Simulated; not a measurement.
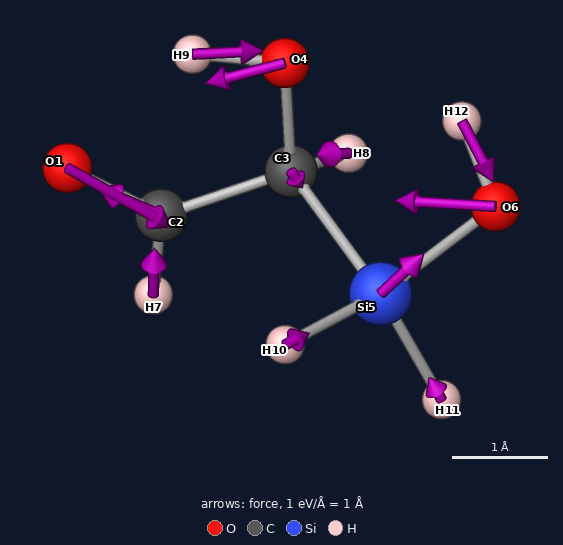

Starting geometry of C₂H₆O₃Si with the computed forces as purple arrows. Style: ball-and-stick. Shown at a tilt.

The start comes from PBE-D4/def2-SVP.

Level of theory: RKS PBE0-D4/def2-TZVP.

Input file:
```yaml
crystal:
  periodic: [false, false, false]
  atoms:
    - {symbol: O, position_ang: [1.180042, -1.392836, 1.699536]}
    - {symbol: C, position_ang: [0.732239, -1.457802, 0.560237]}
    - {symbol: C, position_ang: [-0.381938, -0.565122, 0.136398]}
    - {symbol: O, position_ang: [-0.899695, 0.153442, 1.244395]}
    - {symbol: Si, position_ang: [0.219465, 0.859267, -1.044253]}
    - {symbol: O, position_ang: [-1.013405, 1.987934, -0.941409]}
    - {symbol: H, position_ang: [1.158843, -2.159584, -0.210854]}
    - {symbol: H, position_ang: [-1.172064, -1.152292, -0.389727]}
    - {symbol: H, position_ang: [-0.278987, -0.095428, 1.977429]}
    - {symbol: H, position_ang: [1.533371, 1.345500, -0.493633]}
    - {symbol: H, position_ang: [0.363621, 0.444730, -2.478048]}
    - {symbol: H, position_ang: [-1.364592, 1.977192, -0.025873]}
basis:
  gaussian: {orbitals: def2-TZVP}
hamiltonian: {xc: pbe0, dispersion: d4}
relax: {f_tol: 0.005, max_steps: 150}
```

Command:
```bash
dft run in.yaml --threads 4 --pin off --events-out ev --progress --plain --max-ram 10444MiB
```

> What follows when this structure is relaxed?

It isn't relaxed: the largest force vector, on O1, is 1.43 eV/Å. The final displacements have little in common with the starting forces (cosine between the two patterns 0.19). After 13 accepted moves (15 points after the start) the energy has fallen by 0.093 eV. The largest force component goes from 1.3 to 0.0017 eV/Å. The line search rejected the trial steps at points 11, 14 of the run, counted from 0. The largest move after the best rigid fit is that of H12, 0.26 Å. By element the largest moves are H 0.26 Å, O 0.14 Å, C 0.06 Å, Si 0.05 Å. Some distances before and after: Si5–O6 1.675 → 1.638 Å, C3–Si5 1.945 → 1.915 Å, O4–H9 0.992 → 0.972 Å, C2–H7 1.127 → 1.107 Å. Bond angles that change, for instance: Si5–O6–H12 108.3° → 114.6°, C3–Si5–O6 103.2° → 106.6°, C3–O4–H9 102.8° → 105.0°. Cost: 24 s on 4 threads of AMD EPYC 9R45 96-Core (shared host).
